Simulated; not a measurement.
# P on W(110): change of the work function, part 2 of 4

Wanted: Δφ(θ) for P/W(110), starting from the hollow site.

Plane-wave DFT, PBE, built-in PAW.

So far, work function, upper face (eV): step 2 (the clean slab) 4.84.

### Step 3. Adsorbate added, k-mesh 4×4×1, coverage 0.111 ML

System of this step: PW36 (P/W(110)). The cell holds 37 atoms: 36 W and 1 P. Cell: a = 8.210 Å, b = 8.210 Å, c = 27.016 Å, α = 90.0°, β = 90.0°, γ = 70.5°. Vacuum lies along c.

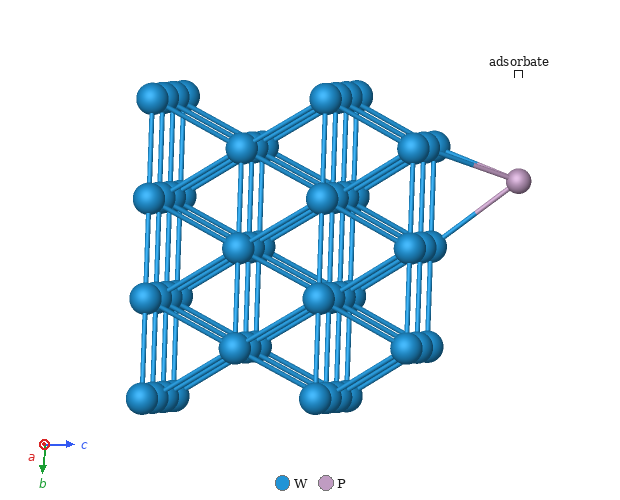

The cell of this step (tungsten blue, phosphorus pink). Some periodic images of atoms are drawn too.

The clean slab as it ended is repeated in the plane and the adsorbate is set on one face; the cell's size fixes the coverage, and the k-mesh shrinks with it to keep the sampling density about even. Adsorbate and upper layers relax, since the dipole depends on the height.

input.yaml reads:

```yaml
crystal:
  lattice:
    - [6.7033722855, -4.74, 0.0]
    - [6.7033722855, 4.74, 0.0]
    - [0.0, 0.0, 27.0158793112]
  atoms:
    - { symbol: W, position: [0.0, 0.0, 0.3331374077] }
    - { symbol: W, position: [0.1666666667, 0.1666666667, 0.4158464472] }
    - { symbol: W, position: [0.0, 0.0, 0.4999575449] }
    - { symbol: W, position: [0.1666666667, 0.1666666667, 0.5811012627] }
    - { symbol: W, position: [0.0, 0.3333333333, 0.3331374077] }
    - { symbol: W, position: [0.1666666667, 0.5, 0.4158464472] }
    - { symbol: W, position: [0.0, 0.3333333333, 0.4999575449] }
    - { symbol: W, position: [0.1666666667, 0.5, 0.5811012627] }
    - { symbol: W, position: [0.0, 0.6666666667, 0.3331374077] }
    - { symbol: W, position: [0.1666666667, 0.8333333333, 0.4158464472] }
    - { symbol: W, position: [0.0, 0.6666666667, 0.4999575449] }
    - { symbol: W, position: [0.1666666667, 0.8333333333, 0.5811012627] }
    - { symbol: W, position: [0.3333333333, 0.0, 0.3331374077] }
    - { symbol: W, position: [0.5, 0.1666666667, 0.4158464472] }
    - { symbol: W, position: [0.3333333333, 0.0, 0.4999575449] }
    - { symbol: W, position: [0.5, 0.1666666667, 0.5811012627] }
    - { symbol: W, position: [0.3333333333, 0.3333333333, 0.3331374077] }
    - { symbol: W, position: [0.5, 0.5, 0.4158464472] }
    - { symbol: W, position: [0.3333333333, 0.3333333333, 0.4999575449] }
    - { symbol: W, position: [0.5, 0.5, 0.5811012627] }
    - { symbol: W, position: [0.3333333333, 0.6666666667, 0.3331374077] }
    - { symbol: W, position: [0.5, 0.8333333333, 0.4158464472] }
    - { symbol: W, position: [0.3333333333, 0.6666666667, 0.4999575449] }
    - { symbol: W, position: [0.5, 0.8333333333, 0.5811012627] }
    - { symbol: W, position: [0.6666666667, 0.0, 0.3331374077] }
    - { symbol: W, position: [0.8333333333, 0.1666666667, 0.4158464472] }
    - { symbol: W, position: [0.6666666667, 0.0, 0.4999575449] }
    - { symbol: W, position: [0.8333333333, 0.1666666667, 0.5811012627] }
    - { symbol: W, position: [0.6666666667, 0.3333333333, 0.3331374077] }
    - { symbol: W, position: [0.8333333333, 0.5, 0.4158464472] }
    - { symbol: W, position: [0.6666666667, 0.3333333333, 0.4999575449] }
    - { symbol: W, position: [0.8333333333, 0.5, 0.5811012627] }
    - { symbol: W, position: [0.6666666667, 0.6666666667, 0.3331374077] }
    - { symbol: W, position: [0.8333333333, 0.8333333333, 0.4158464472] }
    - { symbol: W, position: [0.6666666667, 0.6666666667, 0.4999575449] }
    - { symbol: W, position: [0.8333333333, 0.8333333333, 0.5811012627] }
    - { symbol: P, position: [0.28, 0.28, 0.6668625923] }
kpoints:
  mp_grid: { grid: [4, 4, 1] }
hamiltonian:
  xc: pbe
scf:
  occupations: { method: fermi_dirac, width: 0.1 }
  convergence: { dr2_threshold: 1.0e-08 }
efield:
  axis: 3
  dipole_correction: true
  ramp_position: 0.97
  ramp_width: 0.06
relax:
  f_tol: 0.02
  max_steps: 60
  constraints:
    - { sites: [0, 1, 4, 5, 8, 9, 12, 13, 16, 17, 20, 21, 24, 25, 28, 29, 32, 33] }
output:
  write_potential: true
  write_density: true
  volumetric_format: npy
```

Run with:

```
dft run input.yaml --threads 4 --pin off --max-ram 16384MiB --backend cpu --events-out ev --progress --plain --runs-dir out
```

Numbers of over 12 decimals in the logs are rounded to 6 here.

The program printed:

```text
[...]
Crystal: 37 atoms, lattice volume = 1716.804 Å³
Basis set: ecut = 420 eV, 33567 PW (Γ), exchange–correlation on 120×120×384 points (8 copies of the dense FFT grid, shifted against one another)
Bands: 306, of which v1, the nominal top of the filled ones, is band 255 counted from 1 (254 counted from 0)
Symmetry: 2 space group operations
[...]
k-points: 7 of 16 (time reversal used)
[...]
SCF iter   1: F=—  HF=-374585.280717 eV  |F-HF|=—  |Δ(HF+E_count)|=         —  Δρ=9.08e-3  dr2=1.66e1  ethr=1.77e-3  p=-0.024 e·Å  D=-2.50e-3 V/Å  ΔV_dip=0.07 eV  dr2_dipole=3.49e-4  V_vac-E_F(+/−)=5.11/5.04 eV  ⟨swp⟩=11.1  Hψ=11260  notcnv=0
[...]
SCF iter  10: F=-374584.523646 eV  HF=-374584.523646 eV  |F-HF|=1.11e-8  |Δ(HF+E_count)|=   3.47e-8  Δρ=3.96e-7  dr2=7.43e-9  ethr=1.96e-12  p=-0.080 e·Å  D=-8.45e-3 V/Å  ΔV_dip=0.23 eV  dr2_dipole=1.37e-12  V_vac-E_F(+/−)=5.13/4.90 eV  ⟨swp⟩=11.4  Hψ=15814  notcnv=0
SCF 1 converged in 10 iterations: F = -374584.523646 eV  dr2 = 7.43e-9
[...]
relax step   1: F+E_penalty+E_count = -374584.52364570 eV  Δ(F+E_penalty+E_count) = +0.000e0 eV  max|allowed force component| = 3.871e0 eV/Å  Δτ_max = 0.0000 Å  (10 SCF iters, accepted)
[...]
SCF iter   9: F=-374585.444787 eV  HF=-374585.444787 eV  |F-HF|=3.88e-8  |Δ(HF+E_count)|=   9.55e-8  Δρ=4.67e-7  dr2=4.84e-9  ethr=1.96e-12  p=-0.071 e·Å  D=-7.51e-3 V/Å  ΔV_dip=0.20 eV  dr2_dipole=6.43e-12  V_vac-E_F(+/−)=5.11/4.90 eV  ⟨swp⟩=11.9  Hψ=16087  notcnv=0
SCF 2 converged in 9 iterations: F = -374585.444787 eV  dr2 = 4.84e-9
[...]
relax step   2: F+E_penalty+E_count = -374585.44478705 eV  Δ(F+E_penalty+E_count) = -9.211e-1 eV  max|allowed force component| = 2.702e0 eV/Å  Δτ_max = 0.1949 Å  (9 SCF iters, accepted)
SCF iter   1: F=—  HF=-374585.877318 eV  |F-HF|=—  |Δ(HF+E_count)|=         —  Δρ=1.87e-3  dr2=1.71e-1  ethr=4.49e-4  p=-0.071 e·Å  D=-7.51e-3 V/Å  ΔV_dip=0.20 eV  dr2_dipole=1.17e-2  V_vac-E_F(+/−)=5.11/4.91 eV  ⟨swp⟩=5.3  Hψ=5088  notcnv=0
[...]
SCF iter   9: F=-374585.852838 eV  HF=-374585.852838 eV  |F-HF|=2.58e-8  |Δ(HF+E_count)|=   5.48e-8  Δρ=3.37e-7  dr2=3.80e-9  ethr=1.96e-12  p=-0.047 e·Å  D=-4.93e-3 V/Å  ΔV_dip=0.13 eV  dr2_dipole=2.62e-10  V_vac-E_F(+/−)=5.04/4.91 eV  ⟨swp⟩=11.6  Hψ=15598  notcnv=0
SCF 3 converged in 9 iterations: F = -374585.852838 eV  dr2 = 3.80e-9
relax step   3: F+E_penalty+E_count = -374585.85283814 eV  Δ(F+E_penalty+E_count) = -4.081e-1 eV  max|allowed force component| = 7.773e-1 eV/Å  Δτ_max = 0.1949 Å  (9 SCF iters, accepted)
[...]
relax step   4: F+E_penalty+E_count = -374586.04916919 eV  Δ(F+E_penalty+E_count) = -1.963e-1 eV  max|allowed force component| = 7.335e-1 eV/Å  Δτ_max = 0.1948 Å  (9 SCF iters, accepted)
[...]
relax step   5: F+E_penalty+E_count = -374586.16764363 eV  Δ(F+E_penalty+E_count) = -1.185e-1 eV  max|allowed force component| = 4.587e-1 eV/Å  Δτ_max = 0.1950 Å  (9 SCF iters, accepted)
[...]
relax step   6: F+E_penalty+E_count = -374586.23420052 eV  Δ(F+E_penalty+E_count) = -6.656e-2 eV  max|allowed force component| = 1.692e-1 eV/Å  Δτ_max = 0.2000 Å  (9 SCF iters, accepted)
SCF iter   1: F=—  HF=-374586.246546 eV  |F-HF|=—  |Δ(HF+E_count)|=         —  Δρ=9.07e-4  dr2=3.77e-2  ethr=7.93e-5  p=-0.016 e·Å  D=-1.65e-3 V/Å  ΔV_dip=0.04 eV  dr2_dipole=9.88e-5  V_vac-E_F(+/−)=4.96/4.91 eV  ⟨swp⟩=4.0  Hψ=4809  notcnv=0
[...]
SCF iter   8: F=-374586.242890 eV  HF=-374586.242890 eV  |F-HF|=1.62e-8  |Δ(HF+E_count)|=   8.33e-8  Δρ=3.16e-7  dr2=2.48e-9  ethr=1.96e-12  p=-0.016 e·Å  D=-1.66e-3 V/Å  ΔV_dip=0.04 eV  dr2_dipole=3.72e-13  V_vac-E_F(+/−)=4.96/4.91 eV  ⟨swp⟩=11.9  Hψ=16120  notcnv=0
SCF 7 converged in 8 iterations: F = -374586.242890 eV  dr2 = 2.48e-9
relax step   7: F+E_penalty+E_count = -374586.24289037 eV  Δ(F+E_penalty+E_count) = -8.690e-3 eV  max|allowed force component| = 9.238e-3 eV/Å  Δτ_max = 0.0962 Å  (8 SCF iters, accepted)
NSCF: frozen V_eff on 7 k-points
[...]
SCF converged after 8 iterations
Free energy (F): -374586.242890 eV
[...]
Internal energy: -374585.391972 eV  (E = F + TS)
E sigma→0 (E₀):  -374585.817431 eV
Entropy (-TS):   -0.850918 eV (-22.998 meV/atom)
Fermi energy:    4.418552 eV
Dipole field:    D = -0.001663 V/Å  (p = -0.015776 e·Å, saw-weighted, corrected)
Work function:   Φ+ = 4.9552 eV   Φ− = 4.9103 eV
[...]
--- Forces (eV/Å), atoms counted from 1 ---
  atom   1  W     -0.02560802    -0.00000000     0.39585025
  atom   2  W      0.02652782     0.00000000    -0.23713517
  atom   3  W     -0.00545846    -0.00000000     0.00538497
  atom   4  W      0.00486480     0.00000000     0.00371191
  atom   5  W      0.01206945    -0.02625839     0.34699138
  atom   6  W     -0.00352277    -0.03089033    -0.37046749
  atom   7  W      0.00923789    -0.00240448    -0.00188309
  atom   8  W     -0.00584504     0.00066187     0.00552864
  atom   9  W     -0.00019860    -0.04115220     0.34601494
  atom  10  W      0.10632160    -0.02461059    -0.41031404
  atom  11  W      0.00171243    -0.00192710    -0.00168848
  atom  12  W      0.00286788    -0.00152811    -0.00310770
  atom  13  W      0.01206945     0.02625839     0.34699138
  atom  14  W     -0.00352277     0.03089033    -0.37046749
  atom  15  W      0.00923789     0.00240448    -0.00188309
  atom  16  W     -0.00584504    -0.00066187     0.00552864
  atom  17  W     -0.00007031    -0.00000000     0.37843222
  atom  18  W     -0.03031971     0.00000000    -0.23788957
  atom  19  W      0.00241587    -0.00000000     0.00106219
  atom  20  W     -0.00538940    -0.00000000    -0.00157074
  atom  21  W     -0.01160570    -0.02621536     0.34714780
  atom  22  W     -0.11022450     0.02340555    -0.40834084
  atom  23  W      0.00628706     0.00093728     0.00414209
  atom  24  W     -0.00232488     0.00178010    -0.00042011
  atom  25  W     -0.00019860     0.04115220     0.34601494
  atom  26  W      0.10632160     0.02461059    -0.41031404
  atom  27  W      0.00171243     0.00192710    -0.00168848
  atom  28  W      0.00286788     0.00152811    -0.00310770
  atom  29  W     -0.01160570     0.02621536     0.34714780
  atom  30  W     -0.11022450    -0.02340555    -0.40834084
  atom  31  W      0.00628706    -0.00093728     0.00414209
  atom  32  W     -0.00232488    -0.00178010    -0.00042011
  atom  33  W      0.02617022    -0.00000000     0.39585202
  atom  34  W     -0.00222545     0.00000000    -0.40221778
  atom  35  W     -0.00085168     0.00000000    -0.00478452
  atom  36  W     -0.00219785     0.00000000    -0.00025145
  atom  37  P      0.00260247     0.00000000    -0.00365148
  max |Σ_I F_I| component: 9.94e-6 eV/Å
--- Band table (eV; the first three rows and the last of 7) ---
  k-point 0: bands = [... 251 lower, 4.1657, 4.2113, 4.2177, 4.4228, 4.8944, 4.9283, 5.0381, 5.1980, ... 47 higher]
  k-point 1: bands = [... 251 lower, 4.3472, 4.4072, 4.4585, 4.5124, 4.5580, 4.6009, 4.6697, 4.7866, ... 47 higher]
  k-point 2: bands = [... 251 lower, 4.3887, 4.4310, 4.4728, 4.5462, 4.6178, 4.6213, 4.6709, 4.8426, ... 47 higher]
  k-point 6: bands = [... 251 lower, 3.8430, 3.9693, 3.9832, 4.2266, 4.2386, 4.2877, 4.3683, 4.5298, ... 47 higher]
--- Relaxed structure (7 steps of the walk, 7 accepted, 0 SCFs on fresh bases) ---
  F+E_penalty+E_count = -374586.24289037 eV   max|allowed force component| = 9.238e-3 eV/Å
  atoms:
    - { symbol: W, position: [0.0, 0.0, 0.3331374077] }
    - { symbol: W, position: [0.1666666667, 0.1666666667, 0.4158464472] }
    - { symbol: W, position: [0.001419, 0.001419, 0.500041] }
    - { symbol: W, position: [0.170001, 0.170001, 0.583497] }
    - { symbol: W, position: [2.7755575615628914e-17, 0.333333, 0.3331374077] }
    - { symbol: W, position: [0.1666666667, 0.5, 0.4158464472] }
    - { symbol: W, position: [0.000119386, 0.334411, 0.500212] }
    - { symbol: W, position: [0.157274, 0.509396, 0.581472] }
    - { symbol: W, position: [5.551115123125783e-17, 0.666667, 0.3331374077] }
    - { symbol: W, position: [0.166667, 0.833333, 0.4158464472] }
    - { symbol: W, position: [-0.00190179, 0.668495, 0.498881] }
    - { symbol: W, position: [0.167286, 0.837479, 0.580625] }
    - { symbol: W, position: [0.333333, 2.7755575615628914e-17, 0.3331374077] }
    - { symbol: W, position: [0.5, 0.1666666667, 0.4158464472] }
    - { symbol: W, position: [0.334411, 0.000119386, 0.500212] }
    - { symbol: W, position: [0.509396, 0.157274, 0.581472] }
    - { symbol: W, position: [0.3333333333, 0.3333333333, 0.3331374077] }
    - { symbol: W, position: [0.5, 0.5, 0.4158464472] }
    - { symbol: W, position: [0.333274, 0.333274, 0.500012] }
    - { symbol: W, position: [0.496593, 0.496593, 0.583520] }
    - { symbol: W, position: [0.333333, 0.6666666667, 0.3331374077] }
    - { symbol: W, position: [0.5, 0.833333, 0.4158464472] }
    - { symbol: W, position: [0.332161, 0.666371, 0.500201] }
    - { symbol: W, position: [0.499308, 0.829112, 0.580617] }
    - { symbol: W, position: [0.666667, 5.551115123125783e-17, 0.3331374077] }
    - { symbol: W, position: [0.833333, 0.166667, 0.4158464472] }
    - { symbol: W, position: [0.668495, -0.00190179, 0.498881] }
    - { symbol: W, position: [0.837479, 0.167286, 0.580625] }
    - { symbol: W, position: [0.6666666667, 0.333333, 0.3331374077] }
    - { symbol: W, position: [0.833333, 0.5, 0.4158464472] }
    - { symbol: W, position: [0.666371, 0.332161, 0.500201] }
    - { symbol: W, position: [0.829112, 0.499308, 0.580617] }
    - { symbol: W, position: [0.6666666667, 0.6666666667, 0.3331374077] }
    - { symbol: W, position: [0.8333333333, 0.8333333333, 0.4158464472] }
    - { symbol: W, position: [0.665192, 0.665192, 0.500067] }
    - { symbol: W, position: [0.833329, 0.833329, 0.579784] }
    - { symbol: P, position: [0.333155, 0.333155, 0.645417] }
```

The job ended after 20 min (4 threads of Arm Neoverse V1, shared host; peak memory 9.5 GiB; 79 min of CPU time).

The steps of the relaxation:

| step | energy less that of the first step (eV) | largest force component (eV/Å) |
| --- | --- | --- |
| 1 | 0.0000 | 3.8708 |
| 2 | -0.9211 | 2.7024 |
| 3 | -1.3292 | 0.7773 |
| 4 | -1.5255 | 0.7335 |
| 5 | -1.6440 | 0.4587 |
| 6 | -1.7106 | 0.1692 |
| 7 | -1.7192 | 0.0092 |

The run keeps the 2 symmetry operations that it works with, so distortions that break them were not tested.

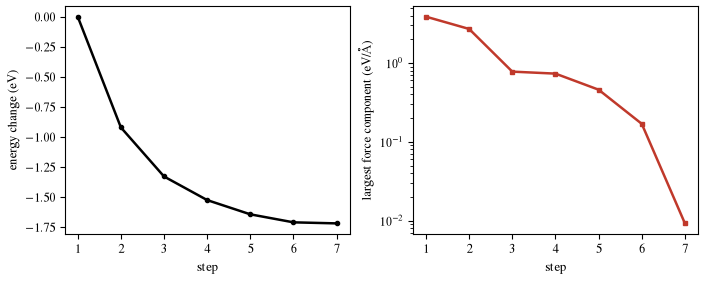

Energy and largest force along the relaxation.

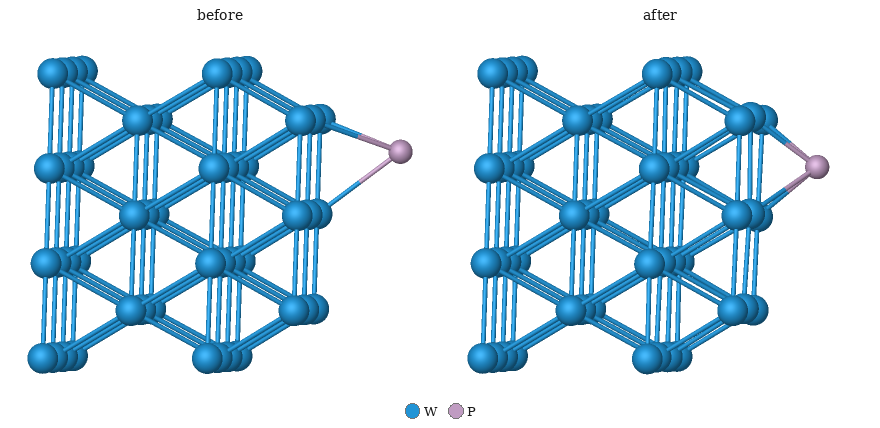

The structure before and after the relaxation, drawn at the same scale.

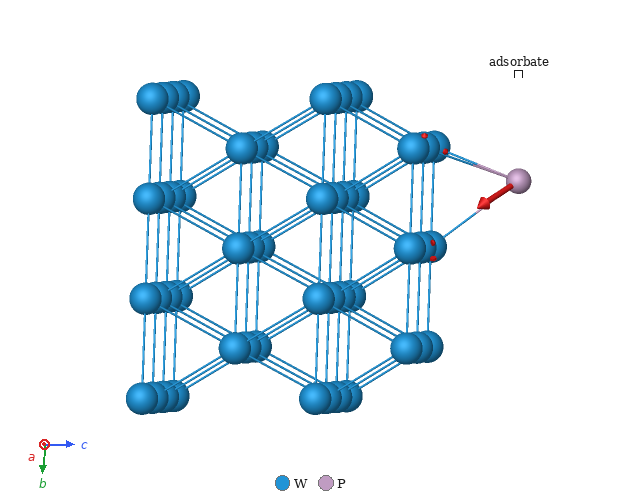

Displacements in the relaxation, exaggerated; the longest in the cell stands for 0.92 Å. Some periodic images of atoms are drawn too.

The atoms that moved most (Å):

| atom | dx | dy | dz | length |
| --- | --- | --- | --- | --- |
| P37 | 0.713 | 0.000 | -0.579 | 0.918 |
| W8 | 0.000 | 0.089 | 0.010 | 0.090 |
| W16 | 0.000 | -0.089 | 0.010 | 0.090 |
| W20 | -0.046 | 0.000 | 0.065 | 0.080 |
| W4 | 0.045 | 0.000 | 0.065 | 0.079 |
| W32 | -0.033 | 0.017 | -0.013 | 0.039 |
| W24 | -0.033 | -0.017 | -0.013 | 0.039 |
| W28 | 0.032 | -0.017 | -0.013 | 0.038 |

Final coordinates:

```xyz
37
Lattice="6.7034 -4.7400 0.0000 6.7034 4.7400 0.0000 0.0000 0.0000 27.0159" Properties=species:S:1:pos:R:3
W     0.0000    0.0000    9.0000
W     2.2345    0.0000   11.2345
W     0.0190    0.0000   13.5090
W     2.2792    0.0000   15.7637
W     2.2345    1.5800    9.0000
W     4.4689    1.5800   11.2345
W     2.2425    1.5845   13.5137
W     4.4689    1.6691   15.7090
W     4.4689    3.1600    9.0000
W     6.7034    3.1600   11.2345
W     4.4684    3.1777   13.4777
W     6.7353    3.1767   15.6861
W     2.2345   -1.5800    9.0000
W     4.4689   -1.5800   11.2345
W     2.2425   -1.5845   13.5137
W     4.4689   -1.6691   15.7090
W     4.4689    0.0000    9.0000
W     6.7034    0.0000   11.2345
W     4.4681    0.0000   13.5083
W     6.6577    0.0000   15.7643
W     6.7034    1.5800    9.0000
W     8.9378    1.5800   11.2345
W     6.6935    1.5842   13.5134
W     8.9049    1.5633   15.6859
W     4.4689   -3.1600    9.0000
W     6.7034   -3.1600   11.2345
W     4.4684   -3.1777   13.4777
W     6.7353   -3.1767   15.6861
W     6.7034   -1.5800    9.0000
W     8.9378   -1.5800   11.2345
W     6.6935   -1.5842   13.5134
W     8.9049   -1.5633   15.6859
W     8.9378    0.0000    9.0000
W    11.1723    0.0000   11.2345
W     8.9181    0.0000   13.5098
W    11.1722    0.0000   15.6634
P     4.4665    0.0000   17.4365
```

Numbers from this step:

```
energy at zero smearing        : -374585.8174 eV
work function, upper face      : 4.955 eV
work function, lower face      : 4.910 eV
dipole along the normal        : -0.01578 e·Å
step between the vacuum levels : 0.04492 eV
```

Running mean over 2.234 Å of the planar mean; the ramp of the sawtooth is left out. Table of electron's electrostatic potential energy less the Fermi level by z:

| z (Å) | electron's electrostatic potential energy less the Fermi level (eV) |
| --- | --- |
| 4 | 4.91 |
| 6 | 4.76 |
| 8 | -5.76 |
| 10 | -12.6 |
| 12 | -12.5 |
| 14 | -12.9 |
| 16 | -11.8 |
| 18 | 3.05 |
| 20 | 4.94 |
| 22 | 4.96 |

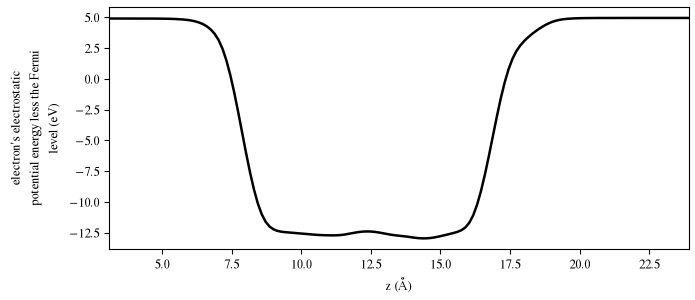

Electron's electrostatic potential energy less the Fermi level against z.

The relaxation took 7 steps and lowered the energy by 1.7 eV; the largest force on the free atoms ends at 0.0092 eV/Å.

The covered face has 4.96 eV, +0.11 eV against the clean one; the bare back face has moved by +0.01 eV, a measure of how thin the slab is.

[end of part 2 of 4]

[Logs are printed without paths, hosts, clocks, repeated set-up lines and the standing remarks that a program may print on its own settings, such as how far it seeks lower states.]

[Hosts, paths, dates, database ids (printed as entryN), source tags and the programs' standing remarks are cut or masked in the printed files.]

[Maps of the electrostatic potential energy from the program leave out the sawtooth potential of an applied field or a dipole correction, so their vacuum need not be flat; planar profiles and work functions include it.]
